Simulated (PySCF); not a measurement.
C2H4AlF: single-point calculation

C2H4AlF, computed with MP2/def2-TZVPPD, RHF, sfX2C (PySCF 2.14.0).

The geometry comes from this level: PBE0-D4/def2-TZVP.

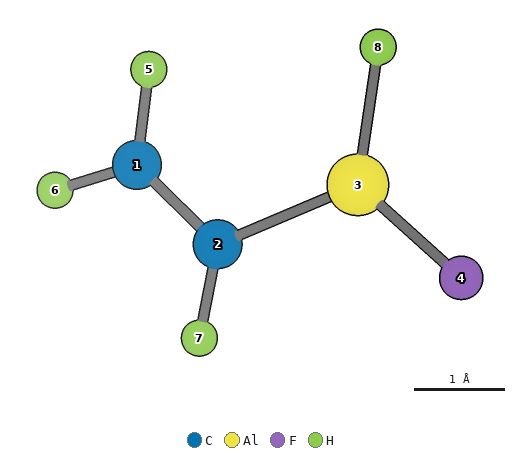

The structure as given in the input (ball-and-stick view, seen at a tilt; atoms are numbered from 1 in the order of the input). Sticks mark near contacts.

The input (calc.py)
```python
# C=[CH][AlH][F]
from pyscf import gto, scf, mp

mol = gto.M(
    atom=[
    ('C', (0.611900, 1.238300, -0.082900)),
    ('C', (-0.207300, 0.389100, 0.543300)),
    ('Al', (-0.435800, -1.365900, -0.215900)),
    ('F', (-1.430800, -2.467800, 0.507700)),
    ('H', (1.139800, 0.961500, -0.994300)),
    ('H', (0.802500, 2.249300, 0.272800)),
    ('H', (-0.698800, 0.740100, 1.449200)),
    ('H', (0.310600, -1.801800, -1.535700)),
],
    max_memory=1860,
    basis='def2-tzvppd',
    symmetry=True,
    verbose=3,
)

mf = scf.RHF(mol)
mf = mf.sfx2c1e()
mf = mf.density_fit(auxbasis='def2-universal-jkfit')
mf.kernel()

pt = mp.MP2(mf, frozen=8).run()
e_final = pt.e_tot
print('Final energy', e_final)
mf.analyze()
```

Hardware: 1 thread of Intel Xeon @ 2.50GHz (Skylake/Cascade Lake), 189 GiB of memory available, shared host.

Run as:
```bash
OMP_NUM_THREADS=1 python calc.py
```

Output
```
converged SCF energy = -420.065788997989
E(DFRMP2) = -420.719123215502  E_corr = -0.653334217513129
E(SCS-DFRMP2) = -420.716862119841  E_corr = -0.651073121852651
Final energy -420.7191232155019
**** MO energy ****
MO #1   energy= -58.6084019340293  occ= 2
MO #2   energy= -26.2672234118485  occ= 2
MO #3   energy= -11.2558543931609  occ= 2
MO #4   energy= -11.2221004635145  occ= 2
MO #5   energy= -4.91212059882861  occ= 2
MO #6   energy= -3.21199861052675  occ= 2
MO #7   energy= -3.21029752961243  occ= 2
MO #8   energy= -3.20879163735869  occ= 2
MO #9   energy= -1.53516513189502  occ= 2
MO #10  energy= -1.03855296719941  occ= 2
MO #11  energy= -0.781769964976718 occ= 2
MO #12  energy= -0.674468776149235 occ= 2
MO #13  energy= -0.640309659897705 occ= 2
MO #14  energy= -0.620527961278088 occ= 2
MO #15  energy= -0.615584216207454 occ= 2
MO #16  energy= -0.571699708571768 occ= 2
MO #17  energy= -0.49584856964983  occ= 2
MO #18  energy= -0.427613065076622 occ= 2
MO #19  energy= -0.391661151177701 occ= 2
MO #20  energy= 0.0489831501542651 occ= 0
MO #21  energy= 0.0561718138705741 occ= 0
MO #22  energy= 0.0763646231433771 occ= 0
MO #23  energy= 0.0896338267499736 occ= 0
MO #24  energy= 0.0990076707939659 occ= 0
MO #25  energy= 0.109575468668984  occ= 0
MO #26  energy= 0.111505355209082  occ= 0
MO #27  energy= 0.125180271015691  occ= 0
MO #28  energy= 0.135203008227549  occ= 0
MO #29  energy= 0.15397451869051   occ= 0
MO #30  energy= 0.15594173096836   occ= 0
MO #31  energy= 0.17632773754839   occ= 0
MO #32  energy= 0.186178634476059  occ= 0
MO #33  energy= 0.204746865685446  occ= 0
MO #34  energy= 0.222154425452402  occ= 0
MO #35  energy= 0.22624061513132   occ= 0
MO #36  energy= 0.234852618212118  occ= 0
MO #37  energy= 0.242073235947271  occ= 0
MO #38  energy= 0.249016779472044  occ= 0
MO #39  energy= 0.256635091922721  occ= 0
MO #40  energy= 0.271832297087012  occ= 0
MO #41  energy= 0.277528078400135  occ= 0
MO #42  energy= 0.291714784089167  occ= 0
MO #43  energy= 0.297733390718333  occ= 0
MO #44  energy= 0.311625171193798  occ= 0
MO #45  energy= 0.32702969944605   occ= 0
MO #46  energy= 0.32707274398483   occ= 0
MO #47  energy= 0.340900474774125  occ= 0
MO #48  energy= 0.353050115533567  occ= 0
MO #49  energy= 0.363128846061341  occ= 0
MO #50  energy= 0.384339792143172  occ= 0
MO #51  energy= 0.385079147773683  occ= 0
MO #52  energy= 0.393362834786047  occ= 0
MO #53  energy= 0.394263111738912  occ= 0
MO #54  energy= 0.406856056049798  occ= 0
MO #55  energy= 0.429295618180741  occ= 0
MO #56  energy= 0.438604788381246  occ= 0
MO #57  energy= 0.441087383224392  occ= 0
MO #58  energy= 0.456099972315133  occ= 0
MO #59  energy= 0.478632532768286  occ= 0
MO #60  energy= 0.482477494652097  occ= 0
MO #61  energy= 0.497107513539767  occ= 0
MO #62  energy= 0.511715094778663  occ= 0
MO #63  energy= 0.521767801195621  occ= 0
MO #64  energy= 0.528295136547808  occ= 0
MO #65  energy= 0.541281878023489  occ= 0
MO #66  energy= 0.544422647086252  occ= 0
MO #67  energy= 0.574181229361527  occ= 0
MO #68  energy= 0.607801261683557  occ= 0
MO #69  energy= 0.620275815962414  occ= 0
MO #70  energy= 0.634612241797951  occ= 0
MO #71  energy= 0.659249020386796  occ= 0
MO #72  energy= 0.670898821395674  occ= 0
MO #73  energy= 0.677878598470472  occ= 0
MO #74  energy= 0.704463893977332  occ= 0
MO #75  energy= 0.73328158378965   occ= 0
MO #76  energy= 0.74581484848206   occ= 0
MO #77  energy= 0.74850595253596   occ= 0
MO #78  energy= 0.779231871585116  occ= 0
MO #79  energy= 0.791282725251216  occ= 0
MO #80  energy= 0.794890743165851  occ= 0
MO #81  energy= 0.821157187316786  occ= 0
MO #82  energy= 0.839693687280725  occ= 0
MO #83  energy= 0.85177035373314   occ= 0
MO #84  energy= 0.868845105303779  occ= 0
MO #85  energy= 0.897920266999349  occ= 0
MO #86  energy= 0.903932054044956  occ= 0
MO #87  energy= 0.909257532941884  occ= 0
MO #88  energy= 0.943097065417975  occ= 0
MO #89  energy= 0.943818192524715  occ= 0
MO #90  energy= 0.983698854336949  occ= 0
MO #91  energy= 0.992705153348743  occ= 0
MO #92  energy= 0.998405922334297  occ= 0
MO #93  energy= 1.02707812228825   occ= 0
MO #94  energy= 1.04782059848604   occ= 0
MO #95  energy= 1.04802038441352   occ= 0
MO #96  energy= 1.06373146806136   occ= 0
MO #97  energy= 1.090193038767     occ= 0
MO #98  energy= 1.10005643100328   occ= 0
MO #99  energy= 1.14064822424023   occ= 0
MO #100 energy= 1.17077654848314   occ= 0
MO #101 energy= 1.20795946673641   occ= 0
MO #102 energy= 1.20978705906328   occ= 0
MO #103 energy= 1.23696993656268   occ= 0
MO #104 energy= 1.28715388335776   occ= 0
MO #105 energy= 1.30688534678577   occ= 0
MO #106 energy= 1.33515119727179   occ= 0
MO #107 energy= 1.34283196591858   occ= 0
MO #108 energy= 1.36557633816975   occ= 0
MO #109 energy= 1.37040256241416   occ= 0
MO #110 energy= 1.38756430045505   occ= 0
MO #111 energy= 1.43478602777096   occ= 0
MO #112 energy= 1.44481192443967   occ= 0
MO #113 energy= 1.4650873427092    occ= 0
MO #114 energy= 1.48202823712945   occ= 0
MO #115 energy= 1.5423464189273    occ= 0
MO #116 energy= 1.55740028001182   occ= 0
MO #117 energy= 1.61112731826865   occ= 0
MO #118 energy= 1.63128718520079   occ= 0
MO #119 energy= 1.70316197241706   occ= 0
MO #120 energy= 1.70591588843288   occ= 0
MO #121 energy= 1.7264587322188    occ= 0
MO #122 energy= 1.77087385836496   occ= 0
MO #123 energy= 1.80844422434915   occ= 0
MO #124 energy= 1.84241979725176   occ= 0
MO #125 energy= 1.8996171603952    occ= 0
MO #126 energy= 1.91820104136518   occ= 0
MO #127 energy= 2.00149655816963   occ= 0
MO #128 energy= 2.10458879146304   occ= 0
MO #129 energy= 2.1391062774081    occ= 0
MO #130 energy= 2.20161652180484   occ= 0
MO #131 energy= 2.36884682316037   occ= 0
MO #132 energy= 2.39514828695342   occ= 0
MO #133 energy= 2.42752069558155   occ= 0
MO #134 energy= 2.44734635993092   occ= 0
MO #135 energy= 2.58862064652654   occ= 0
MO #136 energy= 2.61838955622178   occ= 0
MO #137 energy= 2.63636542001388   occ= 0
MO #138 energy= 2.68147294424219   occ= 0
MO #139 energy= 2.71253230297602   occ= 0
MO #140 energy= 2.7532339277663    occ= 0
MO #141 energy= 2.87610845040537   occ= 0
MO #142 energy= 2.88989263656495   occ= 0
MO #143 energy= 3.02144717821801   occ= 0
MO #144 energy= 3.03808252206393   occ= 0
MO #145 energy= 3.08648675584222   occ= 0
MO #146 energy= 3.12957111943058   occ= 0
MO #147 energy= 3.15167223107139   occ= 0
MO #148 energy= 3.18480210868214   occ= 0
MO #149 energy= 3.20699116824561   occ= 0
MO #150 energy= 3.2236070755034    occ= 0
MO #151 energy= 3.25021612842546   occ= 0
MO #152 energy= 3.27631266801566   occ= 0
MO #153 energy= 3.28837554227898   occ= 0
MO #154 energy= 3.34920913612748   occ= 0
MO #155 energy= 3.40854377532292   occ= 0
MO #156 energy= 3.45817970858314   occ= 0
MO #157 energy= 3.47805931152003   occ= 0
MO #158 energy= 3.4909192031998    occ= 0
MO #159 energy= 3.55344022664919   occ= 0
MO #160 energy= 3.58995178198682   occ= 0
MO #161 energy= 3.6134204352204    occ= 0
MO #162 energy= 3.6374914185801    occ= 0
MO #163 energy= 3.65039951014766   occ= 0
MO #164 energy= 3.66730286926025   occ= 0
MO #165 energy= 3.67423813899249   occ= 0
MO #166 energy= 3.74864109130563   occ= 0
MO #167 energy= 3.76530013814598   occ= 0
MO #168 energy= 3.80750531033972   occ= 0
MO #169 energy= 3.8229995442997    occ= 0
MO #170 energy= 3.84179156992134   occ= 0
MO #171 energy= 3.9003792800062    occ= 0
MO #172 energy= 3.91333280121868   occ= 0
MO #173 energy= 3.94566077429871   occ= 0
MO #174 energy= 3.96372971294923   occ= 0
MO #175 energy= 3.97725097326127   occ= 0
MO #176 energy= 4.02896559363466   occ= 0
MO #177 energy= 4.04971669251733   occ= 0
MO #178 energy= 4.10450842239598   occ= 0
MO #179 energy= 4.10534147061176   occ= 0
MO #180 energy= 4.18267654893631   occ= 0
MO #181 energy= 4.19739461327169   occ= 0
MO #182 energy= 4.24615076409599   occ= 0
MO #183 energy= 4.2796913184893    occ= 0
MO #184 energy= 4.32243936752461   occ= 0
MO #185 energy= 4.33338872417981   occ= 0
MO #186 energy= 4.35179993236918   occ= 0
MO #187 energy= 4.36799315505442   occ= 0
MO #188 energy= 4.38337879276695   occ= 0
MO #189 energy= 4.46419426526063   occ= 0
MO #190 energy= 4.51443951101027   occ= 0
MO #191 energy= 4.52495987081548   occ= 0
MO #192 energy= 4.59078370284683   occ= 0
MO #193 energy= 4.62263691008256   occ= 0
MO #194 energy= 4.73228311337873   occ= 0
MO #195 energy= 4.74427784412866   occ= 0
MO #196 energy= 4.82137870321093   occ= 0
MO #197 energy= 4.86818285217918   occ= 0
MO #198 energy= 4.93977599894017   occ= 0
MO #199 energy= 4.97874186365199   occ= 0
MO #200 energy= 5.07754380109043   occ= 0
MO #201 energy= 5.15474134076182   occ= 0
MO #202 energy= 5.17688026230462   occ= 0
MO #203 energy= 5.2753839246387    occ= 0
MO #204 energy= 5.37202803598631   occ= 0
MO #205 energy= 5.42112820245375   occ= 0
MO #206 energy= 5.61622849881942   occ= 0
MO #207 energy= 5.67330027110017   occ= 0
MO #208 energy= 5.83176810215698   occ= 0
MO #209 energy= 5.93203720988888   occ= 0
MO #210 energy= 6.06676551319062   occ= 0
MO #211 energy= 6.44793912580104   occ= 0
MO #212 energy= 7.43567705794051   occ= 0
MO #213 energy= 7.43988093501899   occ= 0
MO #214 energy= 7.45346545152776   occ= 0
MO #215 energy= 7.47177033151081   occ= 0
MO #216 energy= 7.50934159417252   occ= 0
MO #217 energy= 7.52014383988002   occ= 0
MO #218 energy= 7.57267924036327   occ= 0
MO #219 energy= 9.07989888475016   occ= 0
MO #220 energy= 9.12353378604055   occ= 0
MO #221 energy= 9.21175732870357   occ= 0
MO #222 energy= 9.21294708515007   occ= 0
MO #223 energy= 9.35553855310435   occ= 0
MO #224 energy= 9.74392704838367   occ= 0
MO #225 energy= 10.0264074453823   occ= 0
MO #226 energy= 10.3986589611984   occ= 0
MO #227 energy= 10.5605550773599   occ= 0
MO #228 energy= 23.9062640760228   occ= 0
MO #229 energy= 24.5255265448133   occ= 0
MO #230 energy= 58.1827200136684   occ= 0
 ** Mulliken atomic charges  **
charge of    0C =     -0.15742
charge of    1C =     -0.43010
charge of    2Al =      1.07897
charge of    3F =     -0.61508
charge of    4H =      0.10097
charge of    5H =      0.10763
charge of    6H =      0.10950
charge of    7H =     -0.19447
Dipole moment(X, Y, Z, Debye):  1.05271,  1.85192, -0.34267
```

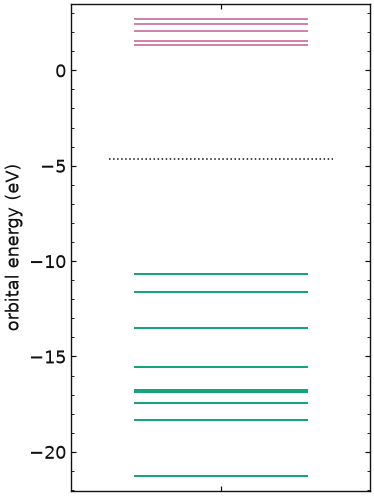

Orbital energies near the frontier (SCF reference); the dotted line parts filled from empty levels, and levels within 0.02 eV of each other stand side by side. Highest filled −10.66 eV, lowest empty 1.33 eV, 11.99 eV apart.

Results in brief

- outcome: converged
- total energy: −420.719123 hartree
- SCF energy: −420.065789 hartree
- correlation energy: −0.653334 hartree
- basis functions: 230
- HOMO of the SCF reference: −10.66 eV
- LUMO of the SCF reference: 1.33 eV
- wall time: 15 s (CPU time 8.2 s; the host was busy)
- peak memory: 0.29 GiB
